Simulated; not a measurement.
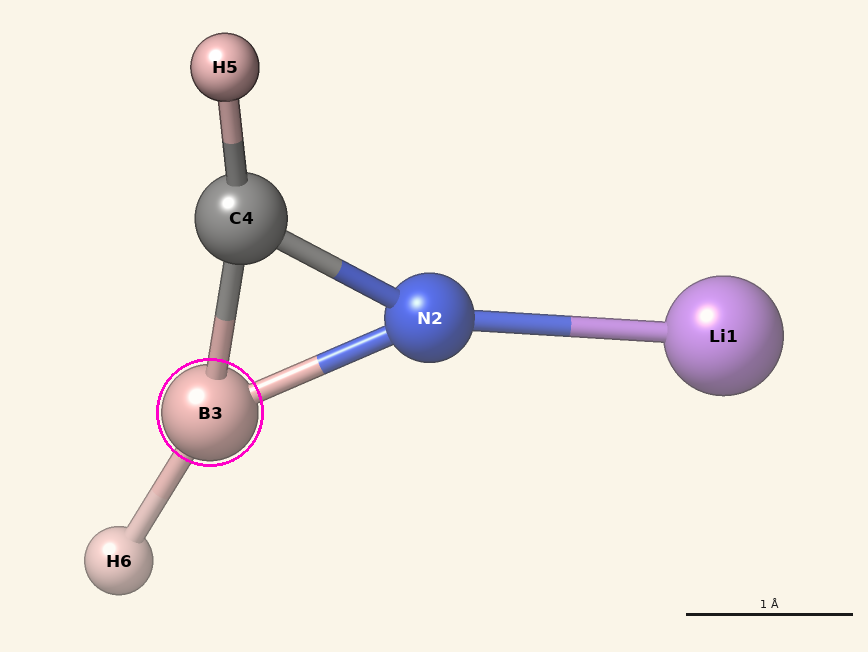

Orthographic view. Depth is shown by fading: the farther an atom, the more it takes the colour of the background. State: neutral, doublet. The geometry was computed by an optimisation with PBE-D4/def2-SVP. No frequency run is at hand to confirm it as a minimum.

### Name the neighbours of the circled atom.

The circled atom is B3; it is bonded to N2, C4, H6.

### Which atom is farthest from the viewer?

H6, 0.9 Å behind the mean position.

### Which atom is nearest the viewer?

H5, 1.1 Å in front of the mean position.

Timing: the run behind this (6 atoms in its input) needed 24 s of wall time on 2 threads of Arm Neoverse V1. The host was shared, and the program was a development build.
